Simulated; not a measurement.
## Starting-point dependence of the GW gap of GaN (F-43m)

One-shot GW is not self-consistent; how far does the start matter for GaN (F-43m)?

Main program and level: unnamed code; G0W0 on several functionals, plane waves, PAW.

In doubt: masses and optical values from hybrid runs of this build are listed as unsure (step 5), which bears on the screening that GW takes from such a start.

**1. The starting structure**

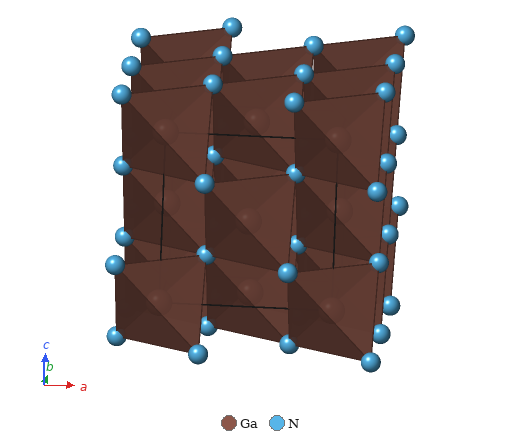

The cell as given, slightly off an axis (gallium brown, nitrogen blue). 1×2×1 cells are drawn. This picture shows the conventional cell, with its axes. Some periodic images of atoms are drawn too.

The cell and positions are those that the Materials Project relaxed with its own functionals (PBE, PBE+U or r2SCAN), kept fixed. This is not the form that GaN usually takes at ambient conditions.

**2. G0W0 on PBE**

G0W0 replaces the xc potential by the self-energy, built once from these orbitals. Only a window of levels is corrected, while the sums run over the empty bands that the input names. This step takes PAW set soft_1 files.

This step: G0W0 on PBE, plane waves, PAW; PAW set soft_1.

Contents of input.yaml:

```yaml
crystal:
  lattice:
    - [0.0, 2.2535006075, 2.2535006075]
    - [2.2535006075, 0.0, 2.2535006075]
    - [2.2535006075, 2.2535006075, 0.0]
  atoms:
    - { symbol: Ga, position: [0.0, 0.0, 0.0] }
    - { symbol: "N", position: [0.75, 0.75, 0.75] }
kpoints:
  mp_grid: { grid: [6, 6, 6] }
hamiltonian:
  xc: pbe
  pseudopotentials: { kind: paw, paw: { folder: soft_1 } }
scf:
  occupations: { method: fixed }
gw:
  n_empty_bands: 51
  ecut_chi: 100
  qp_bands: [v2, c2]
  qp_kpoints: band_edges
  screening: { model: contour_deformation }
```

Command:

```bash
$ dft run input.yaml --threads 3 --pin off --max-ram 92160MiB --backend cuda --events-out ev --progress --plain --runs-dir out --devices 1 --max-vram 13GiB
```

Numbers of over 12 decimals in the logs are rounded to 6 here.

The program printed:

```text
GPUs: using 1 of 1 available (devices: 1).
Engine: dft, x86_64-unknown-linux-gnu
Pseudopotentials: kind: paw
Pseudopotential: Ga, paw, valence charge 13, recommended cutoff 420 eV (normal), soft_1/Ga.paw
Pseudopotential: N, paw, valence charge 5, recommended cutoff 420 eV (normal), soft_1/N.paw
Functional definition: PBE
  parameter kappa = 0.804
  parameter beta = 0.066725
  exchange = pbe_x(kappa = kappa, mu = beta*pi^2/3)
  correlation = pbe_c(beta = beta)
device memory: the entry about to start is reckoned to put 0.4 GiB on a device that reports 25.5 GiB free (of which the cap on the GPU budget leaves the run 13.0 GiB)
GPU FFT provider: cuFFT
GPU libraries: cuBLAS 13.8.2, cuFFT 12.4.0, cuSOLVER 12.3.4
Crystal: 2 atoms, lattice volume = 22.888 Å³
Basis set: ecut = 420 eV, 459 PW (Γ)
Bands: 13, of which v1, the nominal top of the filled ones, is band 9 counted from 1 (8 counted from 0)
Symmetry: 24 space group operations
Space group: F-43m (ITA 216), of the structure as read, at distance tolerance 2.8e-5 Å
k-points: 16 of 216 (time reversal used)
Non-local potential: Ga, projectors of the file, l = 0: 2, l = 1: 2, l = 2: 3, l = 3: 1
Non-local potential: N, projectors of the file, l = 0: 2, l = 1: 2, l = 2: 1
PAW form: soft (Blöchl's): semilocal exchange-correlation on the pseudo side does not see the compensation charge
PAW one-centre angular grid: Ga, 590 points (default); XC on 64 Gauss nodes
PAW one-centre angular grid: N, 110 points (default); XC on 64 Gauss nodes
Initial density: superposition of atomic densities (chi_scale 0.1, normalization cell, long waves kept (reshape's long-wave potential 0.00 eV rms))
Initial wavefunctions: pseudopotential atomic-orbital guess
GPU buffer pool allocated for 13824 grid points (all kernels)
GPU transforms: local potential and band sums: pruned to the plane-wave sphere, on 24×24×24
Functional: x = pbe(κ = 0.804, μ = 0.219515), c = pbe(β = 0.066725)
SCF iter   1: F=—  HF=-4168.580142 eV  |F-HF|=—  |Δ(HF+E_count)|=         —  Δρ=1.12e-1  dr2=2.52e0  ethr=3.10e-3  ⟨swp⟩=4.0  Hψ=971  notcnv=0  defer=23
preconditioner: auto → none  [insulator: Δε(μ)=2.563 eV  Ē_g=19.108 eV  n_scr=8 (ndim 8)  ℏωp=32.9 eV  f_vac=0.000  ε∞_Penn≈4.0]
SCF iter   2: F=—  HF=-4168.026373 eV  |F-HF|=—  |Δ(HF+E_count)|=   5.54e-1  Δρ=6.15e-2  dr2=5.31e-1  ethr=3.10e-3  ⟨swp⟩=2.1  Hψ=527  notcnv=0  defer=4
SCF iter   3: F=—  HF=-4167.903265 eV  |F-HF|=—  |Δ(HF+E_count)|=   1.23e-1  Δρ=2.05e-2  dr2=4.69e-2  ethr=2.95e-3  ⟨swp⟩=2.0  Hψ=377  notcnv=0  defer=30
SCF iter   4: F=—  HF=-4167.901265 eV  |F-HF|=—  |Δ(HF+E_count)|=   2.00e-3  Δρ=7.85e-3  dr2=6.34e-3  ethr=2.61e-4  ⟨swp⟩=2.0  Hψ=370  notcnv=0  defer=30
SCF iter   5: F=—  HF=-4167.898470 eV  |F-HF|=—  |Δ(HF+E_count)|=   2.80e-3  Δρ=7.38e-4  dr2=5.48e-5  ethr=3.52e-5  ⟨swp⟩=2.0  Hψ=376  notcnv=0  defer=30
SCF iter   6: F=—  HF=-4167.898507 eV  |F-HF|=—  |Δ(HF+E_count)|=   3.69e-5  Δρ=2.17e-4  dr2=5.40e-6  ethr=3.05e-7  ⟨swp⟩=2.0  Hψ=502  notcnv=0  defer=28
SCF iter   7: F=-4167.898508 eV  HF=-4167.898508 eV  |F-HF|=3.90e-8  |Δ(HF+E_count)|=   1.10e-6  Δρ=2.73e-5  dr2=7.23e-8  ethr=5.56e-10  ⟨swp⟩=3.8  Hψ=912  notcnv=0
SCF 1 converged in 7 iterations: F = -4167.898508 eV  dr2 = 7.23e-8
  greatest PAW one-centre occupation: 0.995 electrons in one spin orbital (limit 2), on the Ga atom at site 0 (counted from 0), in its partial waves of l = 2
device memory: the entry about to start is reckoned to put 0.5 GiB on a device that reports 25.1 GiB free (of which the cap on the GPU budget leaves the run 13.0 GiB)
NSCF: frozen V_eff on 16 k-points, pencils in batches of 32, up to order 52
the band table was solved once the SCF had ended and its energy, with any forces and stress, was formed, with the checks that follow a solve (1226 applications of the Hamiltonian). They found nothing against the state; the energy, forces and stress were not computed again (output.eigenvalues in the input reference)
device memory: the entry about to start is reckoned to put 1.2 GiB on a device that reports 24.8 GiB free (of which the cap on the GPU budget leaves the run 13.0 GiB)
NSCF: frozen V_eff on 16 k-points
G₀W₀ screening: q 1/16
[... further progress lines ...]
device memory: the entry about to start is reckoned to put 0.3 GiB on a device that reports 23.1 GiB free (of which the cap on the GPU budget leaves the run 13.0 GiB)
NSCF: frozen V_eff on 1 k-points
device memory: the entry about to start is reckoned to put 0.3 GiB on a device that reports 23.1 GiB free (of which the cap on the GPU budget leaves the run 13.0 GiB)
NSCF: frozen V_eff on 1 k-points
SCF converged after 7 iterations
Free energy (F): -4167.898508 eV
Harris-Foulkes:  -4167.898508 eV  (|F-HF|=3.90e-8)
Internal energy: -4167.898508 eV  (E = F + TS)
E sigma→0 (E₀):  -4167.898508 eV
Fermi energy:    9.643192 eV
--- Per-component energies (eV) ---
  E_band       = -5.778965
  E_kinetic    = 240.861782
  E_local      = -1414.469760  (includes V_loc(G=0)·N_el)
  E_nonlocal   = -54.737378
  E_hartree    = 894.762485
  E_xc         = -122.346110
  E_vxc        = -130.975521  (∫ρ·V_xc dr)
  E_paw        = -2124.535386  (= ΣΔE_a)
  E_vpaw       = -435.989621  (= ΣTr[D̂ρ^β])
  E_aug_tail   = 0.000814  (compensation charges beyond the density's cutoff)
  E_ewald      = -1587.434954
  E_smearing   = -0.000000  (= −TS)
  E_closure    = -0.000000  (closes the sum)
  Σ components = -4167.898508   (vs F -4167.898508, Δ=0.00e0)
--- Band table (eV; the first three rows and the last of 16) ---
  k-point 0: bands = [... 5 lower, -3.5295, 9.6432, 9.6432, 9.6432, 11.3598, 19.9572, 19.9572, 19.9572]
  k-point 1: bands = [... 5 lower, -3.5309, 7.3592, 9.3721, 9.3721, 12.9712, 18.9074, 20.3123, 20.3123]
  k-point 2: bands = [... 5 lower, -3.0440, 4.2865, 8.8919, 8.8919, 14.1041, 18.2822, 20.2797, 20.2797]
  k-point 15: bands = [... 5 lower, -1.6207, 3.8140, 6.2140, 6.2161, 14.9389, 17.5514, 20.9493, 20.9996]
--- G₀W₀: contour deformation, 6 samples at zero and on the imaginary axis and 3 off it, 216 q-points, 51 empty bands' worth ---
  eigenvalues of the whole cell's RPA ε∞ on this k-mesh (on a slab, of 1 + 4πα/V) = 6.6368, 6.6368, 6.6368; static W/v taken at q = 0 is 0.150675
  bands read: the sum over 60 bands ends inside a degenerate multiplet in 1 slot, whose members it reads at an even weight; the widest, k=3: bands 60 to 61 (counted from 1) at 1/2 each
  gw.qp_kpoints: band_edges: 8 of 16 stored k-points solved, in 1 pass; an edge of the gap read off the rows below is read off those points alone
    valence top: of the k-points left out ik 4 came nearest to being solved in a further pass, in band 8 (counted from 1, as in the quasiparticle table): it holds the edge there only if its correction is more favourable than any solved in that band by at least 0.790 eV; those differ by 0.349 eV
    conduction bottom: of the k-points left out ik 4 came nearest to being solved in a further pass, in band 10 (counted from 1, as in the quasiparticle table): it holds the edge there only if its correction is more favourable than any solved in that band by at least 1.723 eV; those differ by 0.646 eV
    ik  band        ε_KS         Σx   Σc(E_QP)       V_xc       Z   E_QP_lin       E_QP  E_QP is
     0     8      9.6432   -23.8986     3.2380   -20.2668  0.7661     9.2466     9.2494  root
     0     9      9.6432   -23.8986     3.2380   -20.2668  0.7661     9.2466     9.2494  root
     0    10     11.3598   -11.4771    -3.5706   -15.7129  0.7994    12.0327    12.0249  root
     0    11     19.9572    -7.8736    -5.2349   -13.9060  0.7904    20.7698    20.7547  root
     1     8      9.3721   -23.6003     3.2960   -19.8786  0.7653     8.9430     8.9464  root
     1     9      9.3721   -23.6003     3.2960   -19.8786  0.7653     8.9430     8.9464  root
     1    10     12.9712   -11.7743    -3.7335   -16.2814  0.7902    13.7567    13.7447  root
     1    11     18.9074    -8.2737    -5.1923   -14.2986  0.7861    19.7583    19.7400  root
     2     8      8.8919   -23.1021     3.4059   -19.2238  0.7634     8.4153     8.4197  root
     2     9      8.8919   -23.1021     3.4059   -19.2238  0.7634     8.4153     8.4197  root
     2    10     14.1041   -10.3496    -4.3500   -15.5087  0.7970    14.9273    14.9131  root
     2    11     18.2822    -8.9725    -5.4127   -15.2928  0.7613    19.2094    19.1897  root
     3     8      8.6759   -22.8716     3.4524   -18.9298  0.7624     8.1818     8.1866  root
     3     9      8.6759   -22.8716     3.4524   -18.9298  0.7624     8.1818     8.1866  root
     3    10     14.2786   -10.1039    -4.3926   -15.2776  0.8038    15.0724    15.0595  root
     3    11     18.3668    -8.9808    -5.6539   -15.5284  0.7424    19.2841    19.2605  root
     8     8      7.9095   -22.1492     3.5089   -18.0458  0.7599     7.3069     7.3151  root
     8     9      9.2389   -23.4341     3.3305   -19.6720  0.7646     8.8038     8.8073  root
     8    10     14.4204   -11.2551    -4.3063   -16.4682  0.7820    15.3472    15.3273  root
     8    11     18.3090    -9.2084    -5.1086   -15.1925  0.7829    19.2039    19.1845  root
     9     8      7.5259   -21.8250     3.6607   -17.5534  0.7560     6.9062     6.9149  root
     9     9      7.5259   -21.8250     3.6607   -17.5534  0.7560     6.9062     6.9149  root
     9    10     13.8827    -8.6682    -4.1227   -13.2368  0.8046    14.3321    14.3285  root
     9    11     16.6160   -10.1652    -4.8299   -15.9556  0.7949    17.6000    17.5765  root
    12     8      6.9421   -21.2116     3.7693   -16.8008  0.7518     6.2903     6.3006  root
    12     9      6.9421   -21.2116     3.7693   -16.8008  0.7518     6.2903     6.3006  root
    12    10     12.9932    -8.6701    -3.8871   -12.8177  0.8146    13.2548    13.2537  root
    12    11     16.3074    -9.8784    -4.6490   -15.3649  0.8030    17.1613    17.1449  root
    14     8      5.9304   -21.2116     3.9786   -16.4901  0.7415     5.1693     5.1874  root
    14     9      7.2735   -21.4482     3.6360   -17.1657  0.7559     6.6166     6.6269  root
    14    10     16.1655    -9.3431    -4.4844   -14.4192  0.7870    16.7651    16.7572  root
    14    11     17.1580   -10.6567    -5.1987   -16.9566  0.7711    18.2984    18.2593  root
```

Elapsed: 13 s, on 1 × NVIDIA H100 80GB HBM3 (shared by 6 runs) with 3 threads of AMD EPYC 7R13 (Zen 3), shared host; peak memory 0.98 GiB.

Reading the cycles: dr2 is the Hartree energy of the density residual (eV), the measure of convergence; HF is the Harris–Foulkes estimate of the energy, which meets the free energy F at convergence.

This step gave:

- bands summed: 60
- RPA ε∞ on this mesh (eigenvalues): 6.637, 6.637, 6.637
- plane waves in the screening matrix: 59
- q-points in the mesh: 216
- G0W0 gap on the mesh: 2.776 eV
- k of the valence top: 0, 0, 0
- k of the conduction bottom: 0, 0, 0
- starting gap on the mesh: 1.717 eV
- Z at the valence top: 0.7661
- Z at the conduction bottom: 0.7994
- least direct G0W0 gap on the computed points: 2.776 eV

The gap on the mesh goes from 1.72 eV to 2.78 eV, a correction of +1.06 eV. Between the two edge states, bare exchange in place of the xc potential would open the gap by 7.87 eV, and correlation takes back 6.81 eV.

**3. G0W0 on LDA**

The same correction from a different start measures what one shot leaves open.

This step: G0W0 on LDA, plane waves, PAW; PAW set soft_1.

input.yaml: that of step 2 with these lines changed.

```diff
@@ -11,4 +11,4 @@
 hamiltonian:
-  xc: pbe
-  pseudopotentials: { kind: paw, paw: { folder: soft_1 } }
+  xc: lda
+  pseudopotentials: { kind: paw, paw: { folder: soft_1 }, xc_functional: pbe }
 scf:
```

The program printed:

```text
GPUs: using 1 of 1 available (devices: 1).
[...]
GPU FFT provider: cuFFT
GPU libraries: cuBLAS 13.8.2, cuFFT 12.4.0, cuSOLVER 12.3.4
Crystal: 2 atoms, lattice volume = 22.888 Å³
Basis set: ecut = 420 eV, 459 PW (Γ)
Bands: 13, of which v1, the nominal top of the filled ones, is band 9 counted from 1 (8 counted from 0)
Symmetry: 24 space group operations
[...]
k-points: 16 of 216 (time reversal used)
[...]
GPU buffer pool allocated for 13824 grid points (all kernels)
[...]
SCF iter   1: F=—  HF=-4082.666795 eV  |F-HF|=—  |Δ(HF+E_count)|=         —  Δρ=1.02e-1  dr2=2.08e0  ethr=3.10e-3  ⟨swp⟩=4.0  Hψ=971  notcnv=0  defer=23
[...]
SCF iter   7: F=-4082.066746 eV  HF=-4082.066747 eV  |F-HF|=1.38e-8  |Δ(HF+E_count)|=   1.11e-7  Δρ=1.83e-5  dr2=3.38e-8  ethr=5.56e-10  ⟨swp⟩=5.0  Hψ=838  notcnv=0
SCF 1 converged in 7 iterations: F = -4082.066746 eV  dr2 = 3.38e-8
[...]
NSCF: frozen V_eff on 16 k-points, pencils in batches of 32, up to order 52
[...]
NSCF: frozen V_eff on 16 k-points
G₀W₀ screening: q 1/16
[... further progress lines ...]
[...]
SCF converged after 7 iterations
Free energy (F): -4082.066746 eV
[...]
Internal energy: -4082.066746 eV  (E = F + TS)
E sigma→0 (E₀):  -4082.066746 eV
Fermi energy:    9.273131 eV
[...]
--- Band table (eV; the first three rows and the last of 16) ---
  k-point 0: bands = [... 5 lower, -3.9991, 9.2731, 9.2731, 9.2731, 11.0067, 19.3938, 19.3938, 19.3938]
  k-point 1: bands = [... 5 lower, -4.0006, 6.9913, 8.9980, 8.9980, 12.5802, 18.3471, 19.7525, 19.7525]
  k-point 2: bands = [... 5 lower, -3.4462, 3.8802, 8.5118, 8.5118, 13.6552, 17.7633, 19.7406, 19.7406]
  k-point 15: bands = [... 5 lower, -1.8983, 3.3581, 5.7963, 5.8014, 14.4736, 17.0139, 20.3788, 20.4933]
[...]
`?` marks the rows in doubt; gw_qp.tsv's column doubts and the gw_qp event give each row's grounds
[...]
0     8      9.2731   -23.8377     3.1588   -20.4449  0.7659     9.0382     9.0391  root
     0     9      9.2731   -23.8377     3.1588   -20.4449  0.7659     9.0382     9.0391  root
     0    10     11.0067   -11.5939    -3.6408   -16.0934  0.7983    11.8790    11.8653  root
     0    11     19.3938    -7.9575    -5.3729   -14.5063  0.7906    20.6110    20.5696  root
     1     8      8.9980   -23.5371     3.2150   -20.0632  0.7652     8.7380     8.7392  root
     1     9      8.9980   -23.5371     3.2150   -20.0632  0.7652     8.7380     8.7392  root
     1    10     12.5802   -11.8256    -3.8296   -16.6346  0.7894    13.5804    13.5597  root
     1    11     18.3471    -8.3597    -5.3294   -14.8812  0.7866    19.5850    19.5391  root
[...]
12    11     15.7491    -9.9239    -4.7602   -15.8728  0.8035    16.9785    16.9378  root
    14     8      5.5107   -21.1615     3.8782   -16.7737  0.7413     4.9936     5.0012  root
    14     9      6.8696   -21.3823     3.5420   -17.4101  0.7560     6.4353     6.4394  root
    14    10     15.6852    -9.4409    -4.5960   -14.9396  0.7869    16.6084    16.5879  root
    14    11     16.6574   -10.7420    -5.3359   -17.4383  0.7707    18.0903    18.0178  root ?
```

It took 8.7 s on 1 × NVIDIA H100 80GB HBM3 (shared by 6 runs) with 3 threads; peak memory 0.97 GiB.

Numbers from this step:

* bands summed: 60
* RPA ε∞ on this mesh (eigenvalues): 6.701, 6.701, 6.701
* plane waves in the screening matrix: 59
* q-points in the mesh: 216
* G0W0 gap on the mesh: 2.826 eV
* k of the valence top: 0, 0, 0
* k of the conduction bottom: 0, 0, 0
* starting gap on the mesh: 1.734 eV
* Z at the valence top: 0.7659
* Z at the conduction bottom: 0.7983
* least direct G0W0 gap on the computed points: 2.826 eV

Against the run with 6×6×6 mesh, 51 empty bands, screening to 100 eV, PAW set soft_1 files on PBE, the gap moves by +0.05 eV.

**4. G0W0 on r2SCAN**

This step: G0W0 on r2SCAN, plane waves, PAW; PAW set soft_1.

input.yaml: that of step 3 with these lines changed.

```diff
@@ -11,4 +11,4 @@
 hamiltonian:
-  xc: lda
-  pseudopotentials: { kind: paw, paw: { folder: soft_1 }, xc_functional: pbe }
+  xc: r2scan
+  pseudopotentials: { kind: paw, paw: { folder: soft_1 } }
 scf:
```

The program printed:

```text
GPUs: using 1 of 1 available (devices: 1).
[...]
GPU FFT provider: cuFFT
GPU libraries: cuBLAS 13.8.2, cuFFT 12.4.0, cuSOLVER 12.3.4
Crystal: 2 atoms, lattice volume = 22.888 Å³
Basis set: ecut = 500 eV, 561 PW (Γ), exchange–correlation on 96×96×96 points (64 copies of the dense FFT grid, shifted against one another)
Bands: 13, of which v1, the nominal top of the filled ones, is band 9 counted from 1 (8 counted from 0)
[...]
1    11     19.3359    -8.1540    -4.9933   -13.8048  0.8014    20.0007    19.9935  root
[...]
14     8      5.5761   -21.2979     3.8156   -16.9338  0.7594     5.0210     5.0275  root
    14     9      6.9388   -21.5067     3.5060   -17.5540  0.7720     6.4887     6.4920  root
    14    10     16.4148    -9.0916    -4.3472   -13.9438  0.8028    16.9237    16.9198  root
    14    11     17.5505   -10.4053    -5.0015   -16.3737  0.7885    18.5362    18.5174  root
[key lines of the parts left out:]
SCF converged after 8 iterations
Free energy (F): -4176.371658 eV
Fermi energy:    9.364724 eV
```

The job ended after 8.6 s (1 × NVIDIA H100 80GB HBM3 (shared by 6 runs) with 3 threads; peak memory 1 GiB; 10 s of CPU time).

Numbers from this step:

- bands summed: 60
- RPA ε∞ on this mesh (eigenvalues): 5.650, 5.650, 5.650
- plane waves in the screening matrix: 59
- G0W0 gap on the mesh: 3.022 eV
- k of the valence top: 0, 0, 0
- k of the conduction bottom: 0, 0, 0
- starting gap on the mesh: 2.127 eV
- least direct G0W0 gap on the computed points: 3.022 eV

Against the run with 6×6×6 mesh, 51 empty bands, screening to 100 eV, PAW set soft_1 files on LDA, the gap moves by +0.20 eV, while the start moved by +0.39 eV.

**5. G0W0 on HSE06**

This step: G0W0 on HSE06, plane waves, PAW; PAW set soft_1.

input.yaml: that of step 4 with these lines changed.

```diff
@@ -11,3 +11,3 @@
 hamiltonian:
-  xc: r2scan
+  xc: hse06
   pseudopotentials: { kind: paw, paw: { folder: soft_1 } }
```

The program printed:

```text
GPUs: using 1 of 1 available (devices: 1).
[...]
davidson cushion auto → on  (no smearing: the cushion is to keep the highest requested band from converging to the state above it; pin scf.eigensolver.cushion to override)
[...]
GPU FFT provider: cuFFT
GPU libraries: cuBLAS 13.8.2, cuFFT 12.4.0, cuSOLVER 12.3.4
Crystal: 2 atoms, lattice volume = 22.888 Å³
Basis set: ecut = 420 eV, 459 PW (Γ)
[...]
1    10     13.4319   -11.0772    -3.6717   -15.3429  0.8243    14.0285    14.0259  root
     1    11     19.6794    -8.0005    -4.7906   -13.2936  0.8215    20.1848    20.1819  root
[...]
12     8      5.9053   -21.1536     3.3816   -17.7335  0.7895     5.8667     5.8668  root
    12     9      5.9053   -21.1536     3.3816   -17.7335  0.7895     5.8667     5.8668  root
    12    10     13.2562    -8.0925    -3.7534   -12.0715  0.8448    13.4821    13.4817  root
    12    11     16.9613    -9.1695    -4.3224   -14.0161  0.8380    17.4878    17.4855  root
[key lines of the parts left out:]
Free energy (F): -4168.387756 eV
Fermi energy:    8.808106 eV
```

Run time: 21 s. Hardware: 1 × NVIDIA H100 80GB HBM3 (shared by 6 runs) with 3 threads; peak memory 1.2 GiB; 23 s of CPU time.

This step gave:

| Quantity | Value |
| --- | --- |
| bands summed | 60 |
| RPA ε∞ on this mesh (eigenvalues) | 4.720, 4.720, 4.720 |
| plane waves in the screening matrix | 59 |
| G0W0 gap on the mesh | 3.383 eV |
| k of the valence top | 0, 0, 0 |
| k of the conduction bottom | 0, 0, 0 |
| starting gap on the mesh | 2.961 eV |
| least direct G0W0 gap on the computed points | 3.383 eV |

Against the run with 6×6×6 mesh, 51 empty bands, screening to 100 eV, PAW set soft_1 files on r2SCAN, the gap moves by +0.36 eV, while the start moved by +0.83 eV.

(Part 1 of 2 ends here.)

[Paths, hosts, dates, memory and timing lines, banners, echoed tables and standing remarks are left out of the program output.]

[Logs are printed without paths, hosts, clocks, repeated set-up lines and the standing remarks that a program may print on its own settings, such as how far it seeks lower states.]

[Runs of the session that timed out or met a known fault of the program may be left out.]

[Cells called generated may have been cut or substituted from an entry of the Crystallography Open Database or the Materials Project.]

[Hosts, paths, dates, database ids (printed as entryN), source tags and the programs' standing remarks are cut or masked in the printed files.]
